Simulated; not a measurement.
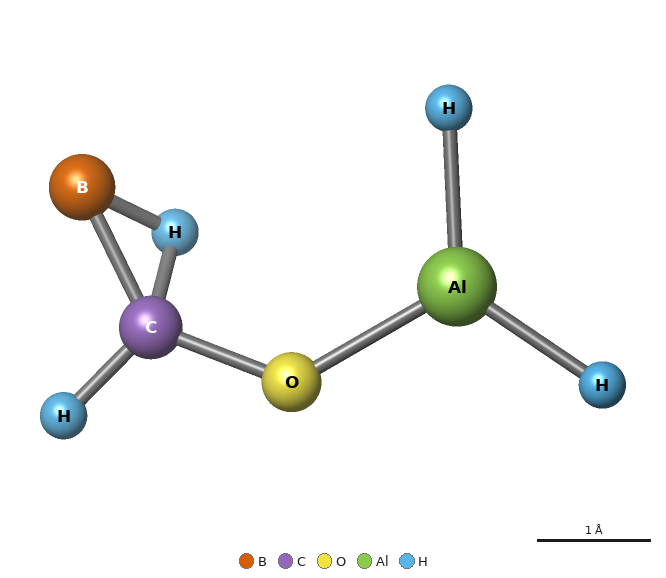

The structure as it stands in the input.

The calculation was set up as follows.

```yaml
crystal:
  periodic: [false, false, false]
  atoms:
    - {symbol: B, position_ang: [1.092724, -0.916755, 1.077879]}
    - {symbol: C, position_ang: [0.568545, -0.939028, -0.209932]}
    - {symbol: O, position_ang: [-0.265225, -0.183646, -0.964298]}
    - {symbol: Al, position_ang: [-1.095286, 1.241057, -0.548170]}
    - {symbol: H, position_ang: [0.128213, -0.828280, 0.747900]}
    - {symbol: H, position_ang: [0.959180, -1.827085, -0.732081]}
    - {symbol: H, position_ang: [-1.994679, 1.881206, -1.669296]}
    - {symbol: H, position_ang: [-0.881791, 1.785521, 0.924424]}
basis:
  gaussian: {orbitals: def2-SVP}
hamiltonian: {xc: pbe, dispersion: d4}
relax: {f_tol: 0.03, max_steps: 250}
```

Command:

```sh
dft run in.yaml --threads 2 --pin off --events-out ev --progress --plain --max-ram 4352MiB
```

What the program printed (its end):

```
mean field -10407.70663448 eV, -382.4761642203 hartree, gradient 2.6e-5 eV, S^2 0.000000; 1 other end points of the search recorded, 0 dependent functions left out
the calculation of the forces begins
reference -10407.70667425 eV, -382.4761656816 hartree; 18, 18 occupied and 62, 62 virtual orbitals, 880 factors
Total energy: -10407.82740470 eV, -382.4806024441 hartree
Atom 0 at    -0.341897    -0.233118    -0.239251 Å, force    -0.010800    -0.017761    -0.003443 eV/Å
Atom 1 at     0.620484    -1.418208     0.029112 Å, force    -0.019321    -0.000790    -0.007989 eV/Å
Atom 2 at    -0.789102    -1.490556    -0.455538 Å, force     0.013715     0.012564     0.006701 eV/Å
Atom 3 at    -0.913548     1.789833    -0.329344 Å, force    -0.001018     0.009404    -0.000537 eV/Å
Atom 4 at     0.754549    -1.843369     1.039610 Å, force     0.007710    -0.006799     0.008525 eV/Å
Atom 5 at     1.355865    -1.754638    -0.723117 Å, force     0.012097    -0.005091    -0.002568 eV/Å
Atom 6 at    -0.648811     2.647646    -1.657931 Å, force    -0.000869     0.004558    -0.000073 eV/Å
Atom 7 at    -1.525859     2.515399     0.962886 Å, force    -0.001513     0.003915    -0.000616 eV/Å
Dipole moment:     0.172516     0.017436     0.059723 e Å
```

Cost: the run behind this (8 atoms in its input) took 40 s of wall time on 2 threads of Arm Neoverse V2. The host was shared with other jobs. The program was a development build.
